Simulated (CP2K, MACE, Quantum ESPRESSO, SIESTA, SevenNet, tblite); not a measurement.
# How strongly do the parts of twisted blue phosphorene bilayer, 87.80° (52 atoms) bind? Programs compared

Aim: the interaction energy between the parts of twisted blue phosphorene bilayer, 87.80° (52 atoms) at a plane-wave level, and what other programs and methods make of it.

Results are calculated, not measured.

**1. Set-up**

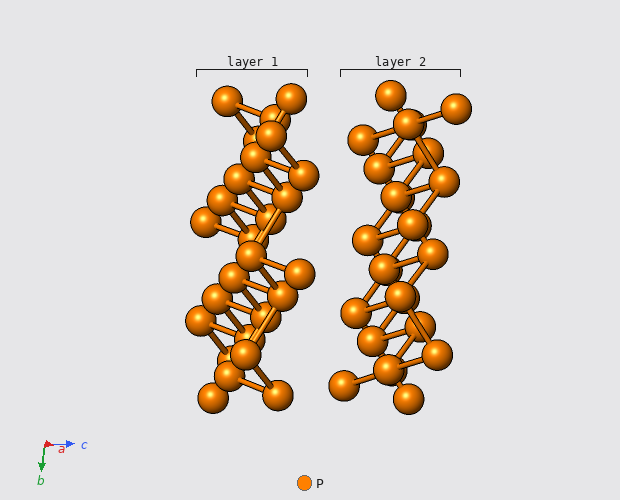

The cell (phosphorus orange).

The cell holds 52 atoms (52 P), with edges of 11.83, 11.83 and 17.96 Å. Recipe: blue phosphorene (a = 3.28 Å) under blue phosphorene (a = 3.28 Å), bilayer, commensurate cell of 13 unit cells a layer, twist 87.80 deg; facing planes 3.48 Å apart; 12 Å of vacuum; layers as built, displaced by a Gaussian of 0.01 Å. Regions: layer 1, 26 atoms; layer 2, 26 atoms.

**2. The reference input**

Quantum ESPRESSO 7.5: Kohn-Sham DFT, PBE+D3(BJ), SSSP efficiency 1.3.0 pseudopotentials, plane waves. Its input, pw.in, for the unchanged cell:

```
&control
  calculation = 'scf'
  pseudo_dir = './pseudo'
  outdir = './tmp'
  disk_io = 'none'
  tprnfor = .true.
/
&system
  ibrav = 0
  nat = 52
  ntyp = 1
  ecutwfc = 45
  ecutrho = 360
  nosym = .true.
  occupations = 'smearing'
  smearing = 'fd'
  degauss = 0.003675
  vdw_corr = 'dft-d3'
  dftd3_version = 4
  dftd3_threebody = .false.
/
&electrons
  conv_thr = 2.6e-07
  electron_maxstep = 100
  mixing_beta = 0.4
  mixing_mode = 'local-TF'
  diagonalization = 'david'
/
ATOMIC_SPECIES
P 30.974 P.upf
CELL_PARAMETERS angstrom
11.82620 0.00000 0.00000
-5.91310 10.24179 0.00000
0.00000 0.00000 17.96000
ATOMIC_POSITIONS crystal
P 0.12820 0.17879 0.40273
P 0.17770 0.05066 0.33442
P 0.20339 0.48531 0.40186
P 0.25737 0.35906 0.33379
[... 46 atom lines left out ...]
P 0.10214 0.35980 0.66577
P 0.05225 0.17991 0.59704
K_POINTS gamma
```

```console
$ OMP_NUM_THREADS=1 mpirun -np 2 pw.x -in pw.in > output.txt
```

Run time: 3.9 min. Hardware: 2 MPI ranks of Arm Neoverse V1, shared host; peak memory 5.3 GiB; 7.8 min of CPU time.

It converged with an r.m.s. force component of 0.14 eV/Å.

**3. The levels**

Every level solves the same cells as single points, and levels with atom-centred bases add cells with ghost atoms. CPU time is summed over a level's finished runs, on a host shared with the other runs, so it is rough; the force column is the median over cells of the r.m.s. difference of force components from the reference.

| level | basis or training data | k-points | runs finished | CPU time | peak memory (GiB) | force difference (meV/Å) |
| --- | --- | --- | --- | --- | --- | --- |
| QE, PBE+D3(BJ) | plane waves, SSSP efficiency, 45/360 Ry | Γ | 7 of 7 | 48 min | 5.3 | reference |
| CP2K double zeta, PBE+D3(BJ) | DZVP-MOLOPT-SR, GTH-PBE potentials, 350 Ry | Γ | 9 of 9 | - | - | 76 |
| tblite GFN1-xTB | tight binding with its own dispersion term | Γ | 7 of 7 | - | - | 958 |
| MACE MP-0b3 medium | trained on PBE(+U) plane-wave data | - | 7 of 7 | - | - | 251 |
| SevenNet l3i5 | trained on PBE(+U) plane-wave data | - | 7 of 7 | - | - | 239 |

The reference's own r.m.s. force component runs from 140 to 149 meV/Å over these cells.

**4. Interaction energy**

Whole cell less its two parts, each frozen at its place in the whole and solved in the same cell at the same level, so that each level's energy zero cancels. The face is 121.1 Å²; the nearest atoms of the two parts stand 3.50 Å apart. Counterpoise: each part solved again with the other's basis functions left in place, without its atoms.

```tsv
level	interaction (eV)	per area (meV/Å²)	with counterpoise (meV/Å²)	pairwise dispersion term (meV/Å²)	the rest (meV/Å²)	net force on the upper part, outwards (eV/Å)
QE, PBE+D3(BJ)	-1.819	-15.0	-	-19.9	4.9	0.16
CP2K double zeta, PBE+D3(BJ)	-2.106	-17.4	-15.9	-19.9	2.5	-0.24
tblite GFN1-xTB	-2.705	-22.3	-	-	-	-1.65
MACE MP-0b3 medium	-2.539	-21.0	-	-	-	-3.00
SevenNet l3i5	0.280	2.3	-	-	-	1.36
```

The rest is the uncorrected interaction less the dispersion term. Worked for the reference: -9948.7222 eV for the whole, less -4973.4502 and -4973.4527 eV for the parts, leaves -1.8193 eV; over 121.1 Å² that is -15.0 meV/Å², or -0.24 J/m².

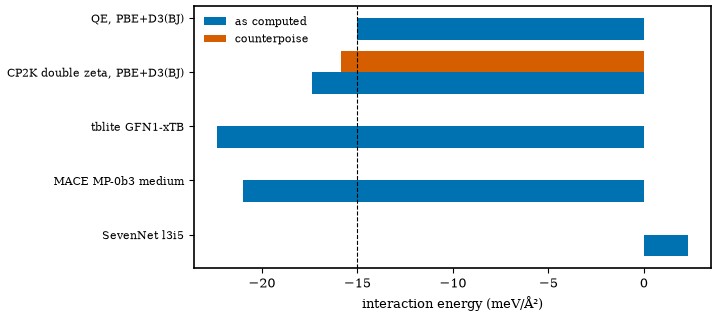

Interaction energy per area by level; the dashed line is the plane-wave reference.

**5. Moving the upper part**

The upper part is moved rigidly along the normal; energies are in meV/Å², less that of the unmoved cell at the same level, with no counterpoise.

```tsv
level	-0.3 Å	+0.4 Å	+1.2 Å	+3 Å
QE, PBE+D3(BJ)	2.03	1.21	6.28	11.79
CP2K double zeta, PBE+D3(BJ)	1.03	2.31	8.44	14.28
tblite GFN1-xTB	-4.00	5.14	12.24	18.54
MACE MP-0b3 medium	-6.41	10.69	21.91	20.96
SevenNet l3i5	4.75	-2.28	-2.28	-2.31
```

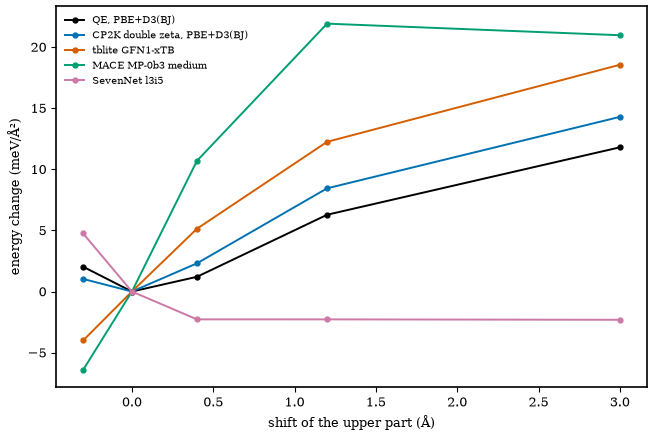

Energy against the shift of the upper part.

**6. Gaps**

Highest filled to lowest empty Kohn-Sham level on the runs' k-points, in eV; a dash marks partly filled levels or a spacing under 0.15 eV.

```tsv
level	whole	lower part	upper part
QE, PBE+D3(BJ)	2.02	2.56	2.59
CP2K double zeta, PBE+D3(BJ)	1.98	2.52	2.55
```

**7. Findings**

With plane waves (PBE+D3(BJ)) the parts bind by 15.0 meV/Å² at this geometry: the dispersion term gives -19.9 and the rest 4.9 meV/Å². The reference's net force on the upper part is 0.16 eV/Å away from the lower one, so its minimum lies at another spacing. CP2K double zeta, PBE+D3(BJ) gives -17.4 meV/Å²; counterpoise takes 1.5 off the binding and leaves -15.9, closer to the reference.

CP2K double zeta, PBE+D3(BJ) shares the reference's dispersion term within 1 meV/Å², so agreement with it tests only the rest. The net force on the upper part has the other sign in CP2K double zeta, PBE+D3(BJ), tblite GFN1-xTB and MACE MP-0b3 medium. The learned potentials give -21.0 (MACE MP-0b3 medium) and 2.3 (SevenNet l3i5) meV/Å². They carry no dispersion term, so the fair yardstick is the reference without it, 4.9 meV/Å². MACE MP-0b3 medium lies over 10 meV/Å² from it. tblite GFN1-xTB gives -22.3 meV/Å², 1.5 times the reference. Among the positions run, the reference is lowest at the unmoved cell; tblite GFN1-xTB at -0.3 Å, MACE MP-0b3 medium at -0.3 Å and SevenNet l3i5 at +3 Å. The gap of the whole cell runs from 1.98 to 2.02 eV over the DFT levels.

Caveats: The parts are frozen, so their deformation isn't counted. Without counterpoise, atom-centred bases tend to overbind, since each part borrows the other's functions; counterpoise can overcorrect a small basis. The parts also feel their periodic images across the vacuum, and no dipole correction is made. No level relaxed the geometry, so these aren't equilibrium binding energies. The reference samples only Γ, in a cell whose shortest periodic width is 10 Å. The reference isn't exact: its cutoffs and mesh weren't converged further here. The learned potentials mimic data converged in k, so the sampling error of the reference's coarse mesh counts against them here, while programs on the same mesh share it. Where levels are smeared, the DFT runs use Fermi–Dirac occupations at 580 K (0.05 eV), and energies are free energies.

[Logs are printed without paths, hosts, clocks, repeated set-up lines and the standing remarks that a program may print on its own settings, such as how far it seeks lower states.]

[Hosts, paths, dates, database ids (printed as entryN), source tags and the programs' standing remarks are cut or masked in the printed files.]
